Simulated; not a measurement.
## Two runs on SnH$_{3}$

System: SnH$_{3}$ (Pm-3n, 8 atoms in the cell).
Method of run 1: DFT with r2SCAN, PAW plane waves, no spin polarisation.

The structure is a generated one, with these elements put on the sites of a known structure type; it need not be a known phase. Text and figures count atoms from 1; the logs count them from 0 in places.

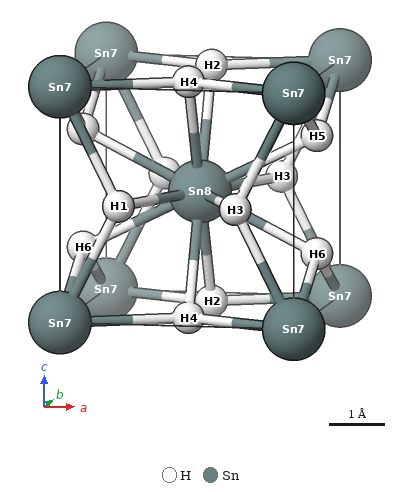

The starting structure (ball-and-stick view of the cell of the calculation, seen slightly off an axis; atoms are numbered from 1 in the order of the input).

### The input, run 1
```yaml
crystal:
  lattice:
    - [4.334147, 0.0, 0.0]
    - [0.0, 4.334147, 0.0]
    - [0.0, 0.0, 4.334147]
  atoms:
    - { symbol: H, position: [0.25, 0.0, 0.5] }
    - { symbol: H, position: [0.5, 0.75, 0.0] }
    - { symbol: H, position: [0.75, 0.0, 0.5] }
    - { symbol: H, position: [0.5, 0.25, 0.0] }
    - { symbol: H, position: [0.0, 0.5, 0.75] }
    - { symbol: H, position: [0.0, 0.5, 0.25] }
    - { symbol: Sn, position: [0.0, 0.0, 0.0] }
    - { symbol: Sn, position: [0.5, 0.5, 0.5] }
  symmetry: { tolerance: 0.0003 }
kpoints:
  mp_grid: { grid: [4, 4, 4], shift: [0, 0, 0] }
magnetization:
  spin_polarized: false
scf:
  occupations: { method: gaussian, width: 0.0101 }
hamiltonian:
  pseudopotentials: { kind: paw }
  xc: r2scan
basis:
  ecutwfc: 500
output:
  forces: true
  stress: true
  eigenvalues: true
relax:
  max_steps: 40
  cell: {}
```

Launched with:
```bash
dft run input.yaml --threads 1 --pin off --max-ram 2560MiB --backend cpu --events-out ev --progress --plain --runs-dir out
```

Hardware: 1 thread of Intel Xeon @ 2.90GHz (Ice Lake), 192 GiB of memory available, shared host.

### Output, shortened to warnings, some set-up lines, iterations and results (run 1)
```
Basis set: ecut = 500 eV, 2103 PW (Γ), exchange–correlation on 128×128×128 points (64 copies of the dense FFT grid, shifted against one another)
Symmetry: 48 space group operations
k-points: 10 of 64
Initial density: superposition of atomic densities (neutral atoms: chi_scale 0, normalization atom), corrected by the library's trained network
[...]
SCF iter   1: F=—  HF=-12166.617711 eV  |F-HF|=—  |Δ(HF+E_count)|=         —  Δρ=6.89e-3  dr2=2.00e-2  dr2_τ=2.95e-3  ethr=1.77e-3  ⟨swp⟩=7.1  Hψ=1317  notcnv=0
SCF iter   2: F=—  HF=-12166.667642 eV  |F-HF|=—  |Δ(HF+E_count)|=   4.99e-2  Δρ=4.10e-3  dr2=1.07e-2  dr2_τ=1.01e-4  ethr=5.88e-5  ⟨swp⟩=2.2  Hψ=481  notcnv=0  defer=19
SCF iter   3: F=—  HF=-12166.666738 eV  |F-HF|=—  |Δ(HF+E_count)|=   9.04e-4  Δρ=1.67e-3  dr2=1.74e-3  dr2_τ=2.10e-5  ethr=3.16e-5  ⟨swp⟩=2.8  Hψ=404  notcnv=0  defer=19
SCF iter   4: F=—  HF=-12166.666412 eV  |F-HF|=—  |Δ(HF+E_count)|=   3.26e-4  Δρ=7.07e-4  dr2=2.61e-4  dr2_τ=4.75e-6  ethr=5.12e-6  ⟨swp⟩=3.0  Hψ=461  notcnv=0  defer=19
SCF iter   5: F=—  HF=-12166.666470 eV  |F-HF|=—  |Δ(HF+E_count)|=   5.80e-5  Δρ=1.83e-4  dr2=1.71e-5  dr2_τ=3.98e-7  ethr=7.67e-7  ⟨swp⟩=2.1  Hψ=350  notcnv=0  defer=19
[... 40 lines ...]
SCF iter   3: F=—  HF=-12167.228993 eV  |F-HF|=—  |Δ(HF+E_count)|=   2.89e-6  Δρ=3.87e-6  dr2=1.76e-9  dr2_τ=1.52e-9  ethr=5.01e-10  ⟨swp⟩=3.0  Hψ=422  notcnv=0
SCF iter   4: F=—  HF=-12167.228993 eV  |F-HF|=—  |Δ(HF+E_count)|=   3.66e-8  Δρ=9.36e-7  dr2=2.43e-10  dr2_τ=4.04e-11  ethr=5.18e-12  ⟨swp⟩=2.0  Hψ=422  notcnv=0
SCF iter   5: F=-12167.228993 eV  HF=-12167.228993 eV  |F-HF|=6.00e-11  |Δ(HF+E_count)|=   2.40e-9  Δρ=2.37e-7  dr2=2.20e-11  dr2_τ=6.32e-13  ethr=1.00e-12  ⟨swp⟩=4.9  Hψ=747 …
SCF 6 converged in 5 iterations: F = -12167.228993 eV  dr2 = 2.20e-11
relax step   6: F+E_penalty+E_count = -12167.22899309 eV  Δ(F+E_penalty+E_count) = +1.454e-3 eV  max|allowed force component| = 5.692e-19 eV/Å  Δτ_max = 0.0000 Å  P = -0.021 …
basis re-selected at this cell: Δ(F+E_penalty+E_count) = +1.454e-3 eV, ΔP = -0.021 GPa vs the last step (what re-selecting the basis moved, of the pressure what is left beyond the Pulay correction that the steps carried, after the strain that the cell walked since its last selection, with what the …
SCF converged after 5 iterations
Free energy (F): -12167.228993 eV
Harris-Foulkes:  -12167.228993 eV  (|F-HF|=6.00e-11)
Internal energy: -12167.227948 eV  (E = F + TS)
E sigma→0 (E₀):  -12167.228471 eV
Entropy (-TS):   -0.001045 eV (-0.131 meV/atom)
Fermi energy:    9.308034 eV
--- Per-component energies (eV) ---
  E_band       = -200.866847
  E_kinetic    = 452.244611
  E_local      = -1708.082454  (includes V_loc(G=0)·N_el)
  E_nonlocal   = -57.028518
  E_hartree    = 1056.098208
  E_xc         = -802.602183
  E_vxc        = -283.018063  (∫ρ·V_xc dr)
  E_paw        = -8322.937957  (= ΣΔE_a)
  E_vpaw       = -733.441669  (= ΣTr[D̂ρ^β])
  E_aug_tail   = -0.002661  (compensation charges beyond the density's cutoff)
  E_vtau       = 16.265515  (kinetic-family band-sum trace: ∫τ·v_τ [+ j·A + Jᵃ·Aᵃ] dr)
  E_ewald      = -2786.387635
  E_core_change = 1.470640  (= ΣΔE_core)
  E_smearing   = -0.001045  (= −TS)
  E_closure    = 0.000000  (closes the sum)
  Σ components = -12167.228993   (vs F -12167.228993, Δ=0.00e0)
--- Forces (eV/Å), atoms counted from 1 ---
  atom   1  H     -0.00000000    -0.00000000    -0.00000000
  atom   2  H      0.00000000    -0.00000000    -0.00000000
  atom   3  H     -0.00000000     0.00000000     0.00000000
  atom   4  H     -0.00000000     0.00000000     0.00000000
  atom   5  H     -0.00000000     0.00000000     0.00000000
  atom   6  H      0.00000000    -0.00000000    -0.00000000
  atom   7  Sn     0.00000000     0.00000000    -0.00000000
  atom   8  Sn    -0.00000000     0.00000000     0.00000000
  max |Σ_I F_I| component: 1.02e-18 eV/Å
--- Stress (GPa, compression-positive) ---
       -0.021144      -0.000000      -0.000000
       -0.000000      -0.021144      -0.000000
       -0.000000      -0.000000      -0.021144
  P = ⅓ Tr σ = -0.0211 GPa (-0.211 kbar)
[...]
```

For run 2 the input was changed thus:
```diff
-  ecutwfc: 500
+  ecutwfc: "18.4 Ry"
+  write_density: true
+  write_potential: true
+  elf: true
+  volumetric_format: npy
```

Predict how the results change.

The free energy of run 2 is 176.0 meV per atom higher, which measures how much it depends on this numerical setting. The volume per atom goes from 8.44 to 8.51 Å³. More plane waves can only lower the energy of a fixed Hamiltonian, so the higher cutoff gives the lower value. The SCF takes 107 iterations over all geometry steps against 38. On the same kind of shared host run 2 took about 1.7 times as long.

### Output, shortened to warnings, some set-up lines, iterations and results (run 2)
```
Warning: basis.ecutwfc = 250.34475346308957 eV is below the records' recommended 500 eV, and the density's cutoff is lower with it unless basis.ecutrho_ratio is high enough to keep the records' density cutoff: compare with a run at a higher cutoff
Basis set: ecut = 250.34475346308957 eV, 739 PW (Γ), exchange–correlation on 96×96×96 points (64 copies of the dense FFT grid, shifted against one another)
Symmetry: 48 space group operations
k-points: 10 of 64
Initial density: superposition of atomic densities (neutral atoms: chi_scale 0, normalization atom), corrected by the library's trained network
[...]
SCF iter   1: F=—  HF=-12165.266604 eV  |F-HF|=—  |Δ(HF+E_count)|=         —  Δρ=7.41e-3  dr2=1.60e-2  dr2_τ=1.10e-2  ethr=1.77e-3  ⟨swp⟩=7.0  Hψ=1216  notcnv=0
SCF iter   2: F=—  HF=-12165.328534 eV  |F-HF|=—  |Δ(HF+E_count)|=   6.19e-2  Δρ=4.04e-3  dr2=8.28e-3  dr2_τ=8.83e-4  ethr=4.71e-5  ⟨swp⟩=2.0  Hψ=561  notcnv=0  defer=19
SCF iter   3: F=—  HF=-12165.332665 eV  |F-HF|=—  |Δ(HF+E_count)|=   4.13e-3  Δρ=1.53e-3  dr2=9.32e-4  dr2_τ=7.20e-5  ethr=2.44e-5  ⟨swp⟩=2.3  Hψ=471  notcnv=0  defer=19
SCF iter   4: F=—  HF=-12165.333100 eV  |F-HF|=—  |Δ(HF+E_count)|=   4.35e-4  Δρ=5.66e-4  dr2=9.85e-5  dr2_τ=1.22e-5  ethr=2.74e-6  ⟨swp⟩=3.0  Hψ=462  notcnv=0  defer=19
SCF iter   5: F=—  HF=-12165.333247 eV  |F-HF|=—  |Δ(HF+E_count)|=   1.47e-4  Δρ=1.11e-4  dr2=6.04e-6  dr2_τ=1.98e-7  ethr=2.90e-7  ⟨swp⟩=2.0  Hψ=303  notcnv=0  defer=19
[... 139 lines ...]
SCF iter   1: F=—  HF=-12165.821272 eV  |F-HF|=—  |Δ(HF+E_count)|=         —  Δρ=1.27e-6  dr2=9.40e-10  dr2_τ=1.22e-11  ethr=2.60e-8  ⟨swp⟩=3.3  Hψ=1829  notcnv=0
SCF iter   2: F=—  HF=-12165.821269 eV  |F-HF|=—  |Δ(HF+E_count)|=   2.88e-6  Δρ=7.12e-7  dr2=2.46e-10  dr2_τ=5.37e-12  ethr=2.76e-12  ⟨swp⟩=2.5  Hψ=427  notcnv=0
SCF iter   3: F=-12165.821269 eV  HF=-12165.821269 eV  |F-HF|=3.64e-12  |Δ(HF+E_count)|=  2.62e-10  Δρ=1.57e-7  dr2=1.23e-11  dr2_τ=9.90e-13  ethr=1.00e-12  ⟨swp⟩=5.7  Hψ=943 …
SCF 21 converged in 3 iterations: F = -12165.821269 eV  dr2 = 1.23e-11
relax step  21: F+E_penalty+E_count = -12165.82126880 eV  Δ(F+E_penalty+E_count) = -1.910e-10 eV  max|allowed force component| = 1.179e-18 eV/Å  Δτ_max = 0.0000 Å  P = -0.026 …
basis re-selected at this cell: Δ(F+E_penalty+E_count) = -1.910e-10 eV, ΔP = -0.026 GPa vs the last step (what re-selecting the basis moved, of the pressure what is left beyond the Pulay correction that the steps carried, after the strain that the cell walked since its last selection, with what the …
SCF converged after 3 iterations
Free energy (F): -12165.821269 eV
Harris-Foulkes:  -12165.821269 eV  (|F-HF|=3.64e-12)
Internal energy: -12165.820224 eV  (E = F + TS)
E sigma→0 (E₀):  -12165.820746 eV
Entropy (-TS):   -0.001045 eV (-0.131 meV/atom)
Fermi energy:    9.203276 eV
--- Per-component energies (eV) ---
  E_band       = -207.974378
  E_kinetic    = 459.568877
  E_local      = -1717.791736  (includes V_loc(G=0)·N_el)
  E_nonlocal   = -62.756743
  E_hartree    = 1057.326386
  E_xc         = -803.917337
  E_vxc        = -284.714523  (∫ρ·V_xc dr)
  E_paw        = -8321.028402  (= ΣΔE_a)
  E_vpaw       = -733.425628  (= ΣTr[D̂ρ^β])
  E_aug_tail   = 0.006214  (compensation charges beyond the density's cutoff)
  E_vtau       = 16.486537  (kinetic-family band-sum trace: ∫τ·v_τ [+ j·A + Jᵃ·Aᵃ] dr)
  E_ewald      = -2778.698123
  E_core_change = 1.470640  (= ΣΔE_core)
  E_smearing   = -0.001045  (= −TS)
  E_closure    = 0.000000  (closes the sum)
  Σ components = -12165.821269   (vs F -12165.821269, Δ=0.00e0)
--- Forces (eV/Å), atoms counted from 1 ---
  atom   1  H      0.00000000     0.00000000    -0.00000000
  atom   2  H      0.00000000     0.00000000     0.00000000
  atom   3  H     -0.00000000    -0.00000000     0.00000000
  atom   4  H     -0.00000000    -0.00000000    -0.00000000
  atom   5  H      0.00000000    -0.00000000    -0.00000000
  atom   6  H     -0.00000000     0.00000000     0.00000000
  atom   7  Sn     0.00000000     0.00000000    -0.00000000
  atom   8  Sn    -0.00000000     0.00000000    -0.00000000
  max |Σ_I F_I| component: 5.78e-19 eV/Å
--- Stress (GPa, compression-positive) ---
       -0.026132      -0.000000       0.000000
       -0.000000      -0.026132       0.000000
        0.000000       0.000000      -0.026132
  P = ⅓ Tr σ = -0.0261 GPa (-0.261 kbar)
--- Relaxed structure (14 steps of the walk, 13 accepted, 7 SCFs on fresh bases) ---
  F+E_penalty+E_count = -12165.82126880 eV   max|allowed force component| = 1.179e-18 eV/Å   (the final SCF, on the basis selected at the relaxed cell)
[...]
```

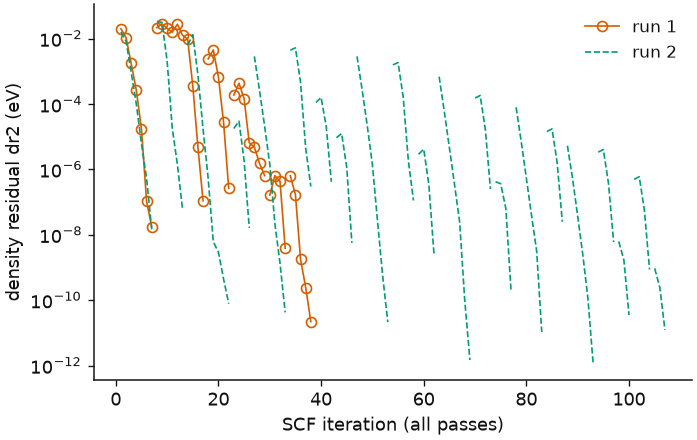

Convergence of the two runs: density residual dr2 against the SCF iteration. A break in a curve parts two SCF passes. Run 1 takes 38 iterations in all, and run 2 takes 107.

### The two runs side by side

| quantity | run 1 | run 2 |
| --- | --- | --- |
| outcome | converged | converged |
| free energy per atom (eV) | −1520.9036 | −1520.7277 |
| pressure (GPa) | −0.02 | −0.03 |
| volume per atom (Å³) | 8.44 | 8.51 |
| largest force (eV/Å) | 0.000 | 0.000 |
| SCF iterations | 38 | 107 |
| irreducible k-points | 10 | 10 |
| wall time (shared host) | 19 s | 32 s |

For run 2: These settings are looser than, or depart from, a standard set-up, so the numbers are not reference values for this system. Warnings: the cutoff is below the recommended one.
